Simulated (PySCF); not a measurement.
**doublet [SO2]+: levels of theory compared**

We compute a comparison of 6 runs (U-wB97X/def2-TZVPP, UBLYP/def2-TZVPP, UM06-2X/def2-TZVPP, UM06-L/def2-TZVPP, UPBE0/def2-TZVPP, UTPSS/def2-TZVPP) of doublet [SO2]+. The job is set up through a Python script.

The calculation is run with PySCF 2.14.0.

1 further run of the same task is left out (set aside as unsound or not needed).

**1. Starting point**

[SO2]+ has 3 atoms, charge +1, and is taken as a doublet. SMILES of the parent species: `O=S=O`. Geometry: relaxed at GFN2-xTB. That shape belongs to the parent species and isn't relaxed for this state.

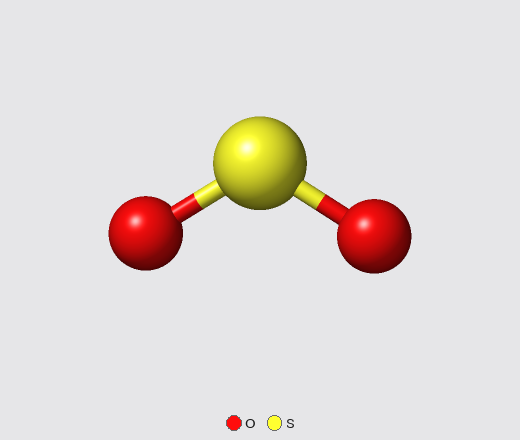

Viewed from a chosen angle; oxygen red, sulfur yellow.

**2. A single-point energy at U-wB97X/def2-TZVPP (run 1)**

Contents of geometry.xyz:

```xyz
3
O2S
O     -0.970250     0.629650    -0.459050
S      0.280030     0.371410     0.194090
O      0.690220    -1.001060     0.264960
```

Contents of job.py:

```python
from pyscf import gto, dft

system = gto.M(
    atom='geometry.xyz',
    basis='def2-tzvpp',
    spin=1,
    verbose=4,
    charge=1,
    max_memory=1860,
)

ks = dft.UKS(system, xc='wb97x')
ks.conv_tol = 1e-10
ks.grids.level = 5
ks.kernel()
if not ks.converged:
    ks = ks.newton().run(ks.mo_coeff, ks.mo_occ)

e_final = ks.e_tot
print(f'total energy: {e_final:.8f} hartree')
```

Started as:

```
$ OMP_NUM_THREADS=1 python job.py
```

The log of the run:

```text
PySCF version 2.14.0

[INPUT] num. atoms = 3
[INPUT] num. electrons = 31
[INPUT] charge = 1
[INPUT] spin (= nelec alpha-beta = 2S) = 1
[INPUT] symmetry False subgroup None
[INPUT] Mole.unit = angstrom
[INPUT] Symbol           X                Y                Z      unit          X                Y                Z       unit  Magmom
[INPUT]  1 O     -0.970250000000   0.629650000000  -0.459050000000 AA   -1.833506772359   1.189866054332  -0.867478777482 Bohr   0.0
[INPUT]  2 S      0.280030000000   0.371410000000   0.194090000000 AA    0.529180006662   0.701863179925   0.366776943517 Bohr   0.0
[INPUT]  3 O      0.690220000000  -1.001060000000   0.264960000000 AA    1.304326765697  -1.891729234257   0.500701833965 Bohr   0.0

[... 40 lines left out ...]
WARN: HOMO -0.360896215235634 >= LUMO -0.360896215235648
[... 90 lines left out ...]
converged SCF energy = -548.200006697387  <S^2> = 0.7635598  2S+1 = 2.0135141
total energy: -548.20000670 hartree
```

Wall time 52 s (1 thread of Arm Neoverse V1, shared host); peak memory 0.53 GiB.

**3. A single-point energy at UBLYP/def2-TZVPP (run 2)**

Contents of job.py:

```python
from pyscf import gto, dft

system = gto.M(
    atom='O -0.970250 0.629650 -0.459050; S 0.280030 0.371410 0.194090; O 0.690220 -1.001060 0.264960',
    max_memory=1860,
    charge=1,
    verbose=4,
    basis='def2-tzvpp',
    spin=1,
)

mf = dft.UKS(system, xc='blyp')
mf.grids.level = 5
mf.conv_tol = 1e-10
mf.kernel()
if not mf.converged:
    mf = mf.newton().run(mf.mo_coeff, mf.mo_occ)

etot = mf.e_tot
print('Final energy', etot)
```

Started as:

```
$ OMP_NUM_THREADS=1 python job.py
```

The log of the run:

```text
PySCF version 2.14.0

[INPUT] num. atoms = 3
[INPUT] num. electrons = 31
[INPUT] charge = 1
[INPUT] spin (= nelec alpha-beta = 2S) = 1
[INPUT] symmetry False subgroup None
[INPUT] Mole.unit = angstrom
[INPUT] Symbol           X                Y                Z      unit          X                Y                Z       unit  Magmom
[INPUT]  1 O     -0.970250000000   0.629650000000  -0.459050000000 AA   -1.833506772359   1.189866054332  -0.867478777482 Bohr   0.0
[INPUT]  2 S      0.280030000000   0.371410000000   0.194090000000 AA    0.529180006662   0.701863179925   0.366776943517 Bohr   0.0
[INPUT]  3 O      0.690220000000  -1.001060000000   0.264960000000 AA    1.304326765697  -1.891729234257   0.500701833965 Bohr   0.0

[... 43 lines left out ...]
WARN: HOMO -0.340833474025999 >= LUMO -0.340833474025992
[... 54 lines left out ...]
converged SCF energy = -548.263796358063  <S^2> = 0.75366183  2S+1 = 2.0036585
Final energy -548.263796358063
```

It took 23 s on 1 thread of Arm Neoverse V1, shared host; peak memory 0.53 GiB.

**4. The energy at UM06-2X/def2-TZVPP (run 3)**

Contents of run.py:

```python
from pyscf import gto, dft

molecule = gto.Mole()
molecule.atom = [
    ('O', (-0.970250, 0.629650, -0.459050)),
    ('S', (0.280030, 0.371410, 0.194090)),
    ('O', (0.690220, -1.001060, 0.264960)),
]
molecule.verbose = 4
molecule.charge = 1
molecule.spin = 1
molecule.basis = 'def2-tzvpp'
molecule.max_memory = 1860
molecule.build()

ks = dft.UKS(molecule)
ks.xc = 'm06-2x'
ks.grids.level = 5
ks.conv_tol = 1e-10
ks.kernel()
if not ks.converged:
    ks = ks.newton().run(ks.mo_coeff, ks.mo_occ)

etot = ks.e_tot
print(f'total energy: {etot:.8f} hartree')
```

Started as:

```
$ OMP_NUM_THREADS=1 python run.py
```

The log of the run:

```text
PySCF version 2.14.0

[INPUT] num. atoms = 3
[INPUT] num. electrons = 31
[INPUT] charge = 1
[INPUT] spin (= nelec alpha-beta = 2S) = 1
[INPUT] symmetry False subgroup None
[INPUT] Mole.unit = angstrom
[INPUT] Symbol           X                Y                Z      unit          X                Y                Z       unit  Magmom
[INPUT]  1 O     -0.970250000000   0.629650000000  -0.459050000000 AA   -1.833506772359   1.189866054332  -0.867478777482 Bohr   0.0
[INPUT]  2 S      0.280030000000   0.371410000000   0.194090000000 AA    0.529180006662   0.701863179925   0.366776943517 Bohr   0.0
[INPUT]  3 O      0.690220000000  -1.001060000000   0.264960000000 AA    1.304326765697  -1.891729234257   0.500701833965 Bohr   0.0

[... 127 lines left out ...]
converged SCF energy = -548.15878512177  <S^2> = 0.76319586  2S+1 = 2.0131526
total energy: -548.15878512 hartree
```

Run time: 86 s. Hardware: 1 thread of Arm Neoverse V1, shared host; peak memory 0.58 GiB.

Runs 4 to 5 aren't shown in full; the table further down has their settings and results.

**5. A single-point energy at UTPSS/def2-TZVPP (run 6)**

Contents of job.py:

```python
from pyscf import gto, dft

mol = gto.M(
    atom='O -0.970250 0.629650 -0.459050; S 0.280030 0.371410 0.194090; O 0.690220 -1.001060 0.264960',
    charge=1,
    basis='def2-tzvpp',
    verbose=3,
    max_memory=1860,
    spin=1,
)

calc0 = dft.UKS(mol)
calc0.xc = 'tpss'
calc0.conv_tol = 1e-10
calc0.grids.level = 5
calc0.kernel()
if not calc0.converged:
    calc0 = calc0.newton().run(calc0.mo_coeff, calc0.mo_occ)

e_tot = calc0.e_tot
print('E(%s) = %.9f' % ('TPSS', e_tot))
```

Started as:

```
$ OMP_NUM_THREADS=1 python job.py
```

The log of the run:

```text
converged SCF energy = -548.3063089738  <S^2> = 0.7559172  2S+1 = 2.0059085
E(TPSS) = -548.306308974
```

Wall time 56 s (1 thread of Arm Neoverse V1, shared host); peak memory 0.58 GiB.

**6. The series**

```csv
run,level,energy (Eh),HOMO energy (eV),LUMO energy (eV),⟨S²⟩,wall time
1,U-wB97X/def2-TZVPP,-548.200007,-20.91,-13.09,0.764,52 s
2,UBLYP/def2-TZVPP,-548.263796,-16.95,-16.23,0.754,23 s
3,UM06-2X/def2-TZVPP,-548.158785,-20.01,-14.42,0.763,86 s
4,UM06-L/def2-TZVPP,-548.239389,-17.09,-16.04,0.757,59 s
5,UPBE0/def2-TZVPP,-547.953937,-18.54,-15.28,0.762,33 s
6,UTPSS/def2-TZVPP,-548.306309,-17.15,-16.18,0.756,56 s
```

**7. Outcome**

| quantity | value |
| --- | --- |
| run 6: total energy | -548.30631 Eh |
| run 6: HOMO energy (highest over α and β) | -17.15 eV |
| run 6: LUMO energy (lowest over α and β) | -16.18 eV |
| run 6: ⟨S²⟩ | 0.756 |

**Reading.** Totals of different functionals can't be ranked against each other. All runs together took 5.2 min, the longest 86 s.
